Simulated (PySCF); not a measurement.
# C3H5FO2: core binding energies at several levels of theory, part 2 of 4

PySCF 2.14.0. Atoms count from 0.

## Step 5: Core holes by ΔSCF: PBE0, X2C

Job settings and geometry (Å):

```
{"job": {"kind": "xps", "xc": "PBE0"}, "charge": 0, "multiplicity": 1}
F     -0.485825     1.915828     0.207015
C     -0.265124     0.821688    -0.592519
C     -1.003200    -0.393134    -0.003706
O      0.021542    -1.287281     0.348282
C      1.180587    -0.524495     0.430527
O      1.057645     0.455845    -0.573459
H     -0.547584     1.106334    -1.617076
H     -1.677451    -0.879463    -0.723275
H     -1.586739    -0.057168     0.872689
H      2.058780    -1.150072     0.219901
H      1.280491    -0.039014     1.423981
```

Method: delta-SCF UKS PBE0, pcX-2 on the ionised atom, pcseg-1 elsewhere, spin-free X2C.

Standard output:

```text
ground state, core basis on atom 0 (F), 140 functions
  cycle   1  E = -367.31613937  |g| = 8.13e-01
  cycle   2  E = -367.20040302  |g| = 1.17e+00
  cycle   3  E = -367.42873173  |g| = 5.03e-02
  cycle   4  E = -367.42907649  |g| = 2.64e-02
  cycle   5  E = -367.42919976  |g| = 8.59e-03
  cycle   6  E = -367.42921186  |g| = 2.57e-03
  cycle   7  E = -367.42921291  |g| = 2.56e-04
  E(ground) = -367.42944644 Eh
hole in F 1s of atom 0
  cycle   1  E = -341.10644057  |g| = 2.60e+00
  cycle   2  E = -341.09561384  |g| = 2.09e+00
  cycle   3  E = -341.93554899  |g| = 4.55e-01
  cycle   4  E = -341.95748187  |g| = 3.62e-01
  cycle   5  E = -342.00621186  |g| = 3.27e-02
  cycle   6  E = -342.00650601  |g| = 1.74e-02
  cycle   7  E = -342.00663154  |g| = 3.55e-03
  cycle   8  E = -342.00663597  |g| = 1.19e-03
  cycle   9  E = -342.00663613  |g| = 2.50e-04
  E(ion) = -342.00682467 Eh   <S^2> = 0.7557   hole on atom = 1.000   binding energy = 691.785 eV
ground state, core basis on atom 1 (C), 140 functions
  cycle   1  E = -367.38590214  |g| = 9.37e-02
  cycle   2  E = -367.38491605  |g| = 1.08e-01
  cycle   3  E = -367.38675306  |g| = 1.57e-02
  cycle   4  E = -367.38678879  |g| = 4.83e-03
  cycle   5  E = -367.38679404  |g| = 5.45e-04
  cycle   6  E = -367.38679470  |g| = 1.35e-04
  E(ground) = -367.38685808 Eh
hole in C 1s of atom 1
  cycle   1  E = -356.03035025  |g| = 1.51e+00
  cycle   2  E = -354.71886008  |g| = 2.24e+00
  cycle   3  E = -356.45950822  |g| = 5.18e-01
  cycle   4  E = -356.53767116  |g| = 2.90e-01
  cycle   5  E = -356.56674746  |g| = 6.45e-02
  cycle   6  E = -356.56816029  |g| = 2.00e-02
  cycle   7  E = -356.56831824  |g| = 6.25e-03
  cycle   8  E = -356.56833750  |g| = 3.99e-03
  cycle   9  E = -356.56834739  |g| = 1.46e-03
  cycle  10  E = -356.56834929  |g| = 7.09e-04
  cycle  11  E = -356.56834944  |g| = 2.54e-04
  E(ion) = -356.56841656 Eh   <S^2> = 0.7656   hole on atom = 1.000   binding energy = 294.385 eV
ground state, core basis on atom 2 (C), 140 functions
  cycle   1  E = -367.38273912  |g| = 6.14e-02
  cycle   2  E = -367.38273401  |g| = 2.41e-02
  cycle   3  E = -367.38278088  |g| = 1.91e-02
  cycle   4  E = -367.38284992  |g| = 2.88e-03
  cycle   5  E = -367.38285170  |g| = 3.95e-04
  E(ground) = -367.38301235 Eh
hole in C 1s of atom 2
  cycle   1  E = -356.09629239  |g| = 1.51e+00
  cycle   2  E = -355.52991166  |g| = 1.79e+00
  cycle   3  E = -356.59451417  |g| = 3.46e-01
  cycle   4  E = -356.62888352  |g| = 1.75e-01
  cycle   5  E = -356.63965583  |g| = 3.02e-02
  cycle   6  E = -356.64001025  |g| = 7.75e-03
  cycle   7  E = -356.64004079  |g| = 2.45e-03
  cycle   8  E = -356.64004683  |g| = 1.30e-03
  cycle   9  E = -356.64004920  |g| = 8.34e-04
  cycle  10  E = -356.64004896  |g| = 1.90e-04
  E(ion) = -356.64026012 Eh   <S^2> = 0.7648   hole on atom = 1.000   binding energy = 292.325 eV
ground state, core basis on atom 3 (O), 140 functions
  cycle   1  E = -367.40824669  |g| = 9.23e-02
  cycle   2  E = -367.40809916  |g| = 4.28e-02
  cycle   3  E = -367.40815565  |g| = 3.97e-02
  cycle   4  E = -367.40841773  |g| = 3.27e-03
  cycle   5  E = -367.40842134  |g| = 5.45e-04
  cycle   6  E = -367.40842065  |g| = 1.72e-04
  E(ground) = -367.40864821 Eh
hole in O 1s of atom 3
  cycle   1  E = -346.80794286  |g| = 2.23e+00
  cycle   2  E = -346.42535415  |g| = 2.16e+00
  cycle   3  E = -347.56789617  |g| = 3.92e-01
  cycle   4  E = -347.60015582  |g| = 2.15e-01
  cycle   5  E = -347.61656192  |g| = 4.66e-02
  cycle   6  E = -347.61725729  |g| = 1.26e-02
  cycle   7  E = -347.61731125  |g| = 2.99e-03
  cycle   8  E = -347.61731431  |g| = 1.49e-03
  cycle   9  E = -347.61731545  |g| = 3.78e-04
  E(ion) = -347.61749187 Eh   <S^2> = 0.7586   hole on atom = 1.000   binding energy = 538.545 eV
ground state, core basis on atom 4 (C), 140 functions
  cycle   1  E = -367.38359446  |g| = 7.68e-02
  cycle   2  E = -367.38309361  |g| = 7.42e-02
  cycle   3  E = -367.38399195  |g| = 2.11e-02
  cycle   4  E = -367.38406715  |g| = 4.87e-03
  cycle   5  E = -367.38407259  |g| = 5.67e-04
  cycle   6  E = -367.38407360  |g| = 2.15e-04
  E(ground) = -367.38421303 Eh
hole in C 1s of atom 4
  cycle   1  E = -356.05706632  |g| = 1.51e+00
  cycle   2  E = -355.32668631  |g| = 1.91e+00
  cycle   3  E = -356.55197436  |g| = 3.37e-01
  cycle   4  E = -356.58996216  |g| = 1.29e-01
  cycle   5  E = -356.59565725  |g| = 4.17e-02
  cycle   6  E = -356.59629888  |g| = 1.18e-02
  cycle   7  E = -356.59635787  |g| = 3.47e-03
  cycle   8  E = -356.59636571  |g| = 2.08e-03
  cycle   9  E = -356.59636966  |g| = 9.61e-04
  cycle  10  E = -356.59636903  |g| = 2.50e-04
  E(ion) = -356.59646951 Eh   <S^2> = 0.7663   hole on atom = 1.000   binding energy = 293.549 eV
ground state, core basis on atom 5 (O), 140 functions
  cycle   1  E = -367.40819341  |g| = 9.18e-02
  cycle   2  E = -367.40806426  |g| = 4.06e-02
  cycle   3  E = -367.40806801  |g| = 4.08e-02
  cycle   4  E = -367.40833985  |g| = 3.47e-03
  cycle   5  E = -367.40834255  |g| = 4.91e-04
  E(ground) = -367.40826968 Eh
hole in O 1s of atom 5
  cycle   1  E = -346.79917294  |g| = 2.24e+00
  cycle   2  E = -346.34639992  |g| = 2.21e+00
  cycle   3  E = -347.53973850  |g| = 4.62e-01
  cycle   4  E = -347.58118681  |g| = 2.87e-01
  cycle   5  E = -347.60923175  |g| = 4.25e-02
  cycle   6  E = -347.60979810  |g| = 1.06e-02
  cycle   7  E = -347.60984810  |g| = 2.27e-03
  cycle   8  E = -347.60985030  |g| = 1.13e-03
  cycle   9  E = -347.60985165  |g| = 4.81e-04
  E(ion) = -347.60982669 Eh   <S^2> = 0.7586   hole on atom = 1.000   binding energy = 538.743 eV
```

Wall time 30 s (1 thread of Arm Neoverse V2, shared host); peak memory 0.53 GiB.

The holes in one table. −ε is the ground-state orbital energy:

| hole | stands for | environment | ΔSCF (eV) | −ε (eV) | ⟨S²⟩ |
| --- | --- | --- | --- | --- | --- |
| F1s on F0 | F0 | fluorine on an sp3 carbon | 691.78 | 674.5 | 0.756 |
| C1s on C1 | C1 | sp3 CH bonded to F and O | 294.38 | 282.1 | 0.766 |
| C1s on C2 | C2 | sp3 CH2 bonded to O | 292.33 | 280.1 | 0.765 |
| O1s on O3 | O3 | ether oxygen | 538.54 | 523.8 | 0.759 |
| C1s on C4 | C4 | sp3 carbon bearing two oxygens | 293.55 | 281.3 | 0.766 |
| O1s on O5 | O5 | ether oxygen | 538.74 | 524.0 | 0.759 |

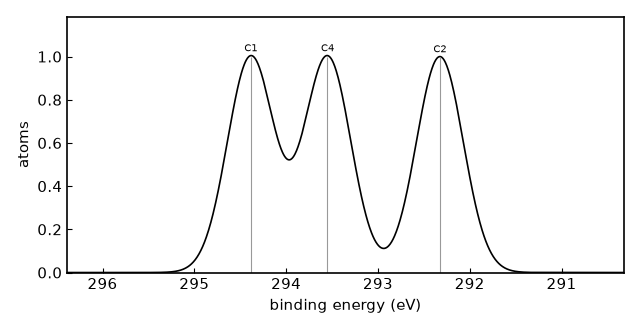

The C1s photoelectron lines, weighted by the number of atoms. Lines are broadened to a width of 0.60 eV (Gaussian).

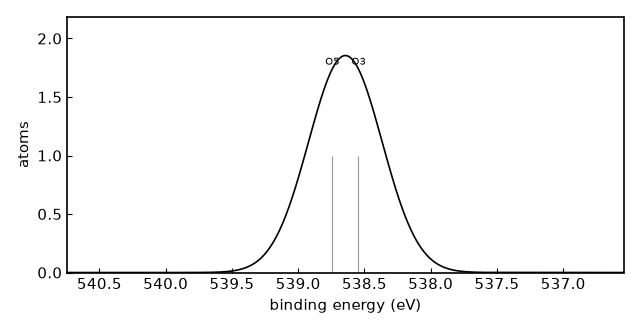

The O1s photoelectron lines, weighted by the number of atoms. Lines are broadened to a width of 0.60 eV (Gaussian).

## Step 6: X-ray photoelectron lines: PBE, X2C

The job, as its differences from that of step 5:

```diff
@@ -1,2 +1,2 @@
-{"job": {"kind": "xps", "xc": "PBE0"}, "charge": 0, "multiplicity": 1}
+{"job": {"kind": "xps", "xc": "PBE"}, "charge": 0, "multiplicity": 1}
 F     -0.485825     1.915828     0.207015
```

Method: delta-SCF UKS PBE, pcX-2 on the ionised atom, pcseg-1 elsewhere, spin-free X2C.

Standard output:

```text
ground state, core basis on atom 0 (F), 140 functions
  cycle   1  E = -367.29851961  |g| = 8.57e-01
  cycle   2  E = -366.97171304  |g| = 1.62e+00
  cycle   3  E = -367.42138814  |g| = 1.02e-01
  cycle   4  E = -367.42321895  |g| = 5.09e-02
  cycle   5  E = -367.42373634  |g| = 1.49e-02
  cycle   6  E = -367.42376807  |g| = 7.28e-03
  cycle   7  E = -367.42378001  |g| = 8.30e-04
  cycle   8  E = -367.42377848  |g| = 4.23e-04
  E(ground) = -367.42408270 Eh
hole in F 1s of atom 0
  cycle   1  E = -341.10828405  |g| = 2.61e+00
  cycle   2  E = -339.81038859  |g| = 2.75e+00
  cycle   3  E = -341.47458344  |g| = 1.11e+00
  cycle   4  E = -341.92956227  |g| = 4.88e-01
  cycle   5  E = -342.00388360  |g| = 1.51e-01
  cycle   6  E = -342.01114834  |g| = 5.75e-02
  cycle   7  E = -342.01246388  |g| = 1.27e-02
  cycle   8  E = -342.01251385  |g| = 5.61e-03
  cycle   9  E = -342.01252519  |g| = 1.01e-03
  cycle  10  E = -342.01252588  |g| = 3.57e-04
  E(ion) = -342.01277381 Eh   <S^2> = 0.7546   hole on atom = 1.000   binding energy = 691.477 eV
ground state, core basis on atom 1 (C), 140 functions
  cycle   1  E = -367.38009257  |g| = 1.01e-01
  cycle   2  E = -367.37771589  |g| = 1.40e-01
  cycle   3  E = -367.38080054  |g| = 3.12e-02
  cycle   4  E = -367.38093603  |g| = 1.17e-02
  cycle   5  E = -367.38096055  |g| = 1.56e-03
  cycle   6  E = -367.38096119  |g| = 4.49e-04
  E(ground) = -367.38104578 Eh
hole in C 1s of atom 1
  cycle   1  E = -356.04400421  |g| = 1.52e+00
  cycle   2  E = -351.73175556  |g| = 3.28e+00
  cycle   3  E = -356.07127350  |g| = 1.14e+00
  cycle   4  E = -356.49163164  |g| = 5.17e-01
  cycle   5  E = -356.57023429  |g| = 2.05e-01
  cycle   6  E = -356.58016031  |g| = 1.12e-01
  cycle   7  E = -356.58441178  |g| = 2.90e-02
  cycle   8  E = -356.58473332  |g| = 6.73e-03
  cycle   9  E = -356.58474844  |g| = 2.85e-03
  cycle  10  E = -356.58475219  |g| = 5.99e-04
  cycle  11  E = -356.58475211  |g| = 1.53e-04
  E(ion) = -356.58484694 Eh   <S^2> = 0.7623   hole on atom = 1.000   binding energy = 293.780 eV
ground state, core basis on atom 2 (C), 140 functions
  cycle   1  E = -367.37712062  |g| = 7.63e-02
  cycle   2  E = -367.37691854  |g| = 4.30e-02
  cycle   3  E = -367.37696250  |g| = 4.11e-02
  cycle   4  E = -367.37726703  |g| = 7.10e-03
  cycle   5  E = -367.37727686  |g| = 1.11e-03
  cycle   6  E = -367.37727704  |g| = 1.74e-04
  E(ground) = -367.37747428 Eh
hole in C 1s of atom 2
  cycle   1  E = -356.10679499  |g| = 1.52e+00
  cycle   2  E = -354.15743035  |g| = 2.55e+00
  cycle   3  E = -356.51071685  |g| = 5.97e-01
  cycle   4  E = -356.56939687  |g| = 4.79e-01
  cycle   5  E = -356.64700199  |g| = 1.19e-01
  cycle   6  E = -356.65144166  |g| = 5.16e-02
  cycle   7  E = -356.65234702  |g| = 1.13e-02
  cycle   8  E = -356.65238935  |g| = 4.12e-03
  cycle   9  E = -356.65239753  |g| = 1.15e-03
  cycle  10  E = -356.65239805  |g| = 6.70e-04
  cycle  11  E = -356.65239765  |g| = 2.18e-04
  E(ion) = -356.65265791 Eh   <S^2> = 0.7619   hole on atom = 1.000   binding energy = 291.837 eV
ground state, core basis on atom 3 (O), 140 functions
  cycle   1  E = -367.40225552  |g| = 1.15e-01
  cycle   2  E = -367.40163399  |g| = 6.96e-02
  cycle   3  E = -367.40146938  |g| = 7.72e-02
  cycle   4  E = -367.40247062  |g| = 7.64e-03
  cycle   5  E = -367.40248242  |g| = 1.31e-03
  cycle   6  E = -367.40248372  |g| = 5.21e-04
  cycle   7  E = -367.40248332  |g| = 6.61e-05
  E(ground) = -367.40278863 Eh
hole in O 1s of atom 3
  cycle   1  E = -346.81204662  |g| = 2.25e+00
  cycle   2  E = -345.41793016  |g| = 2.78e+00
  cycle   3  E = -347.42580092  |g| = 7.18e-01
  cycle   4  E = -347.51660550  |g| = 5.35e-01
  cycle   5  E = -347.61622525  |g| = 1.35e-01
  cycle   6  E = -347.62158354  |g| = 5.61e-02
  cycle   7  E = -347.62264614  |g| = 1.25e-02
  cycle   8  E = -347.62269140  |g| = 5.15e-03
  cycle   9  E = -347.62270243  |g| = 6.00e-04
  cycle  10  E = -347.62270246  |g| = 2.32e-04
  E(ion) = -347.62292819 Eh   <S^2> = 0.7569   hole on atom = 1.000   binding energy = 538.237 eV
ground state, core basis on atom 4 (C), 140 functions
  cycle   1  E = -367.37814622  |g| = 8.77e-02
  cycle   2  E = -367.37691381  |g| = 9.73e-02
  cycle   3  E = -367.37834658  |g| = 3.97e-02
  cycle   4  E = -367.37860478  |g| = 1.17e-02
  cycle   5  E = -367.37863123  |g| = 1.40e-03
  cycle   6  E = -367.37863217  |g| = 6.32e-04
  cycle   7  E = -367.37863275  |g| = 6.55e-05
  E(ground) = -367.37880461 Eh
hole in C 1s of atom 4
  cycle   1  E = -356.06882597  |g| = 1.52e+00
  cycle   2  E = -353.78880811  |g| = 2.72e+00
  cycle   3  E = -356.48701925  |g| = 5.48e-01
  cycle   4  E = -356.53245133  |g| = 4.73e-01
  cycle   5  E = -356.60210260  |g| = 1.46e-01
  cycle   6  E = -356.60962333  |g| = 4.52e-02
  cycle   7  E = -356.61043059  |g| = 1.34e-02
  cycle   8  E = -356.61048753  |g| = 5.05e-03
  cycle   9  E = -356.61049809  |g| = 8.85e-04
  cycle  10  E = -356.61049941  |g| = 5.91e-04
  cycle  11  E = -356.61049884  |g| = 1.84e-04
  E(ion) = -356.61061346 Eh   <S^2> = 0.7629   hole on atom = 1.000   binding energy = 293.017 eV
ground state, core basis on atom 5 (O), 140 functions
  cycle   1  E = -367.40222616  |g| = 1.14e-01
  cycle   2  E = -367.40167483  |g| = 6.65e-02
  cycle   3  E = -367.40135038  |g| = 8.02e-02
  cycle   4  E = -367.40240983  |g| = 8.59e-03
  cycle   5  E = -367.40242226  |g| = 1.25e-03
  cycle   6  E = -367.40242083  |g| = 4.51e-04
  E(ground) = -367.40231193 Eh
hole in O 1s of atom 5
  cycle   1  E = -346.80368192  |g| = 2.25e+00
  cycle   2  E = -345.28777525  |g| = 2.86e+00
  cycle   3  E = -347.34488864  |g| = 8.52e-01
  cycle   4  E = -347.49195217  |g| = 5.95e-01
  cycle   5  E = -347.61132336  |g| = 1.17e-01
  cycle   6  E = -347.61555825  |g| = 4.07e-02
  cycle   7  E = -347.61626382  |g| = 7.33e-03
  cycle   8  E = -347.61627657  |g| = 4.39e-03
  cycle   9  E = -347.61628348  |g| = 6.92e-04
  cycle  10  E = -347.61628411  |g| = 2.43e-04
  E(ion) = -347.61626037 Eh   <S^2> = 0.7570   hole on atom = 1.000   binding energy = 538.406 eV
```

It took 17 s on 1 thread of Arm Neoverse V2, shared host; peak memory 0.53 GiB.

The holes in one table. −ε is the ground-state orbital energy:

| hole | stands for | environment | ΔSCF (eV) | −ε (eV) | ⟨S²⟩ |
| --- | --- | --- | --- | --- | --- |
| F1s on F0 | F0 | fluorine on an sp3 carbon | 691.48 | 660.4 | 0.755 |
| C1s on C1 | C1 | sp3 CH bonded to F and O | 293.78 | 272.6 | 0.762 |
| C1s on C2 | C2 | sp3 CH2 bonded to O | 291.84 | 270.8 | 0.762 |
| O1s on O3 | O3 | ether oxygen | 538.24 | 511.3 | 0.757 |
| C1s on C4 | C4 | sp3 carbon bearing two oxygens | 293.02 | 271.9 | 0.763 |
| O1s on O5 | O5 | ether oxygen | 538.41 | 511.5 | 0.757 |

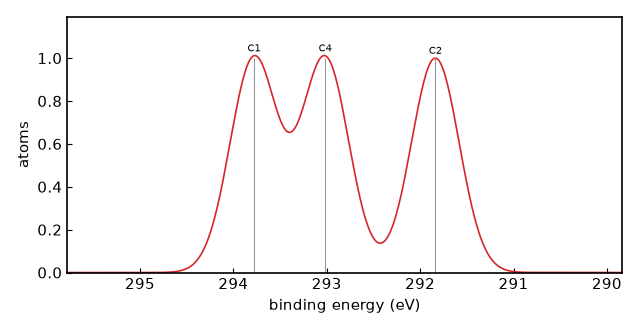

The C1s photoelectron lines, weighted by the number of atoms. Lines are broadened to a width of 0.60 eV (Gaussian).

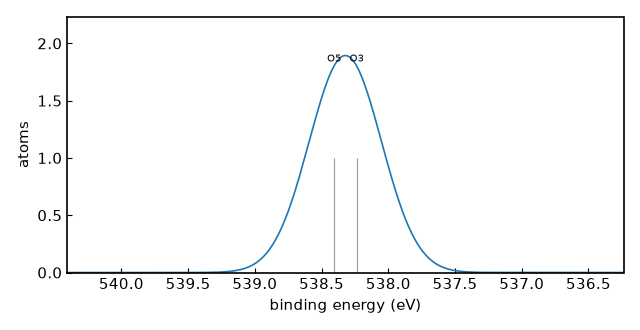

The O1s photoelectron lines, weighted by the number of atoms. Lines are broadened to a width of 0.60 eV (Gaussian).

## Step 7: Core holes by ΔSCF: HF, X2C

The job, as its differences from that of step 6:

```diff
@@ -1,2 +1,2 @@
-{"job": {"kind": "xps", "xc": "PBE"}, "charge": 0, "multiplicity": 1}
+{"job": {"kind": "xps", "xc": "HF"}, "charge": 0, "multiplicity": 1}
 F     -0.485825     1.915828     0.207015
```

Method: delta-SCF UKS HF, pcX-2 on the ionised atom, pcseg-1 elsewhere, spin-free X2C.

Standard output:

```text
ground state, core basis on atom 0 (F), 140 functions
  cycle   1  E = -365.68611321  |g| = 8.81e-01
  cycle   2  E = -365.81120139  |g| = 5.14e-01
  cycle   3  E = -365.85608761  |g| = 6.76e-02
  cycle   4  E = -365.85744642  |g| = 2.08e-02
  cycle   5  E = -365.85756924  |g| = 4.46e-03
  cycle   6  E = -365.85757800  |g| = 1.60e-03
  cycle   7  E = -365.85757894  |g| = 6.14e-04
  cycle   8  E = -365.85757907  |g| = 1.23e-04
  E(ground) = -365.85757907 Eh
hole in F 1s of atom 0
  cycle   1  E = -339.54011688  |g| = 2.56e+00
  cycle   2  E = -340.20182919  |g| = 1.18e+00
  cycle   3  E = -340.42823976  |g| = 9.08e-02
  cycle   4  E = -340.43033320  |g| = 2.84e-02
  cycle   5  E = -340.43066092  |g| = 1.27e-02
  cycle   6  E = -340.43076583  |g| = 3.77e-03
  cycle   7  E = -340.43077745  |g| = 1.29e-03
  cycle   8  E = -340.43077900  |g| = 5.41e-04
  cycle   9  E = -340.43077940  |g| = 2.46e-04
  E(ion) = -340.43077940 Eh   <S^2> = 0.7618   hole on atom = 1.000   binding energy = 691.898 eV
ground state, core basis on atom 1 (C), 140 functions
  cycle   1  E = -365.81331447  |g| = 6.29e-02
  cycle   2  E = -365.81372380  |g| = 3.64e-02
  cycle   3  E = -365.81392196  |g| = 3.59e-03
  cycle   4  E = -365.81392530  |g| = 7.27e-04
  cycle   5  E = -365.81392549  |g| = 3.67e-04
  E(ground) = -365.81392549 Eh
hole in C 1s of atom 1
  cycle   1  E = -354.42956594  |g| = 1.49e+00
  cycle   2  E = -354.72961963  |g| = 8.65e-01
  cycle   3  E = -354.95567550  |g| = 1.67e-01
  cycle   4  E = -354.96582752  |g| = 4.55e-02
  cycle   5  E = -354.96697827  |g| = 2.03e-02
  cycle   6  E = -354.96765788  |g| = 1.30e-02
  cycle   7  E = -354.96814792  |g| = 6.24e-03
  cycle   8  E = -354.96826245  |g| = 2.84e-03
  cycle   9  E = -354.96827953  |g| = 1.46e-03
  cycle  10  E = -354.96828358  |g| = 8.29e-04
  cycle  11  E = -354.96828503  |g| = 3.81e-04
  E(ion) = -354.96828503 Eh   <S^2> = 0.8035   hole on atom = 1.000   binding energy = 295.125 eV
ground state, core basis on atom 2 (C), 140 functions
  cycle   1  E = -365.80916623  |g| = 3.19e-02
  cycle   2  E = -365.80930306  |g| = 6.48e-03
  cycle   3  E = -365.80931216  |g| = 2.83e-03
  cycle   4  E = -365.80931392  |g| = 5.63e-04
  cycle   5  E = -365.80931404  |g| = 2.38e-04
  E(ground) = -365.80931404 Eh
hole in C 1s of atom 2
  cycle   1  E = -354.50264000  |g| = 1.49e+00
  cycle   2  E = -354.83753642  |g| = 7.99e-01
  cycle   3  E = -355.03841070  |g| = 1.32e-01
  cycle   4  E = -355.04513086  |g| = 3.84e-02
  cycle   5  E = -355.04598181  |g| = 1.85e-02
  cycle   6  E = -355.04654578  |g| = 1.14e-02
  cycle   7  E = -355.04691171  |g| = 4.75e-03
  cycle   8  E = -355.04696903  |g| = 2.02e-03
  cycle   9  E = -355.04697631  |g| = 9.80e-04
  cycle  10  E = -355.04697795  |g| = 5.34e-04
  cycle  11  E = -355.04697853  |g| = 2.22e-04
  E(ion) = -355.04697853 Eh   <S^2> = 0.7957   hole on atom = 1.000   binding energy = 292.858 eV
ground state, core basis on atom 3 (O), 140 functions
  cycle   1  E = -365.83702378  |g| = 3.82e-02
  cycle   2  E = -365.83714972  |g| = 8.54e-03
  cycle   3  E = -365.83716098  |g| = 4.50e-03
  cycle   4  E = -365.83716442  |g| = 5.32e-04
  cycle   5  E = -365.83716453  |g| = 2.22e-04
  E(ground) = -365.83716453 Eh
hole in O 1s of atom 3
  cycle   1  E = -345.23971034  |g| = 2.20e+00
  cycle   2  E = -345.74355720  |g| = 1.18e+00
  cycle   3  E = -346.04313321  |g| = 1.18e-01
  cycle   4  E = -346.04709561  |g| = 2.71e-02
  cycle   5  E = -346.04749523  |g| = 1.47e-02
  cycle   6  E = -346.04769151  |g| = 6.37e-03
  cycle   7  E = -346.04774004  |g| = 2.31e-03
  cycle   8  E = -346.04774646  |g| = 6.90e-04
  cycle   9  E = -346.04774705  |g| = 2.32e-04
  E(ion) = -346.04774705 Eh   <S^2> = 0.7698   hole on atom = 1.000   binding energy = 538.497 eV
ground state, core basis on atom 4 (C), 140 functions
  cycle   1  E = -365.80953246  |g| = 4.65e-02
  cycle   2  E = -365.80977033  |g| = 2.43e-02
  cycle   3  E = -365.80987059  |g| = 3.92e-03
  cycle   4  E = -365.80987387  |g| = 6.35e-04
  cycle   5  E = -365.80987400  |g| = 2.77e-04
  E(ground) = -365.80987400 Eh
hole in C 1s of atom 4
  cycle   1  E = -354.45797134  |g| = 1.49e+00
  cycle   2  E = -354.77678423  |g| = 8.27e-01
  cycle   3  E = -354.98768103  |g| = 1.44e-01
  cycle   4  E = -354.99570544  |g| = 3.98e-02
  cycle   5  E = -354.99668911  |g| = 2.02e-02
  cycle   6  E = -354.99733861  |g| = 1.31e-02
  cycle   7  E = -354.99783462  |g| = 6.13e-03
  cycle   8  E = -354.99793946  |g| = 2.51e-03
  cycle   9  E = -354.99795200  |g| = 1.05e-03
  cycle  10  E = -354.99795379  |g| = 5.49e-04
  cycle  11  E = -354.99795433  |g| = 2.49e-04
  E(ion) = -354.99795433 Eh   <S^2> = 0.8039   hole on atom = 1.000   binding energy = 294.207 eV
ground state, core basis on atom 5 (O), 140 functions
  cycle   1  E = -365.83694173  |g| = 3.81e-02
  cycle   2  E = -365.83706373  |g| = 8.10e-03
  cycle   3  E = -365.83707336  |g| = 4.59e-03
  cycle   4  E = -365.83707688  |g| = 5.42e-04
  cycle   5  E = -365.83707700  |g| = 2.17e-04
  E(ground) = -365.83707700 Eh
hole in O 1s of atom 5
  cycle   1  E = -345.23059174  |g| = 2.20e+00
  cycle   2  E = -345.73134927  |g| = 1.18e+00
  cycle   3  E = -346.03314092  |g| = 1.23e-01
  cycle   4  E = -346.03737252  |g| = 3.20e-02
  cycle   5  E = -346.03784234  |g| = 1.51e-02
  cycle   6  E = -346.03805467  |g| = 6.28e-03
  cycle   7  E = -346.03810221  |g| = 2.23e-03
  cycle   8  E = -346.03810833  |g| = 6.53e-04
  cycle   9  E = -346.03810890  |g| = 1.83e-04
  E(ion) = -346.03810890 Eh   <S^2> = 0.7696   hole on atom = 1.000   binding energy = 538.757 eV
```

Wall time 17 s (1 thread of Arm Neoverse V2, shared host); peak memory 0.53 GiB.

Binding energies by hole, beside the orbital energy of the ground state; the difference holds orbital relaxation and, for a density functional, its self-interaction error:

| hole | stands for | environment | ΔSCF (eV) | −ε (eV) | ⟨S²⟩ |
| --- | --- | --- | --- | --- | --- |
| F1s on F0 | F0 | fluorine on an sp3 carbon | 691.90 | 716.1 | 0.762 |
| C1s on C1 | C1 | sp3 CH bonded to F and O | 295.12 | 309.8 | 0.804 |
| C1s on C2 | C2 | sp3 CH2 bonded to O | 292.86 | 307.7 | 0.796 |
| O1s on O3 | O3 | ether oxygen | 538.50 | 560.5 | 0.770 |
| C1s on C4 | C4 | sp3 carbon bearing two oxygens | 294.21 | 308.9 | 0.804 |
| O1s on O5 | O5 | ether oxygen | 538.76 | 560.7 | 0.770 |

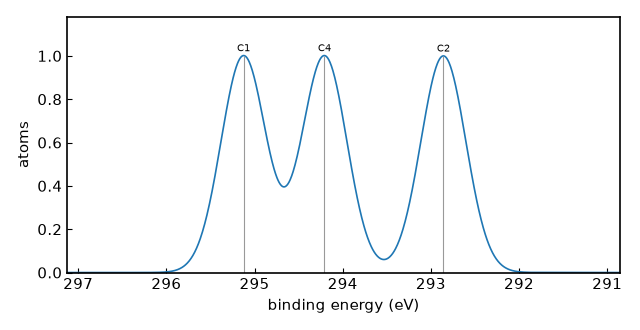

The C1s photoelectron lines, weighted by the number of atoms. Lines are broadened to a width of 0.60 eV (Gaussian).

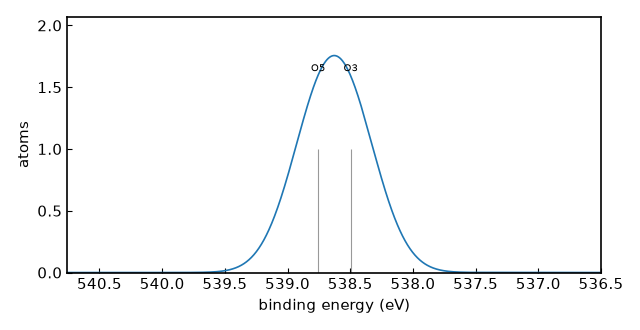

The O1s photoelectron lines, weighted by the number of atoms. Lines are broadened to a width of 0.60 eV (Gaussian).

[end of part 2 of 4]
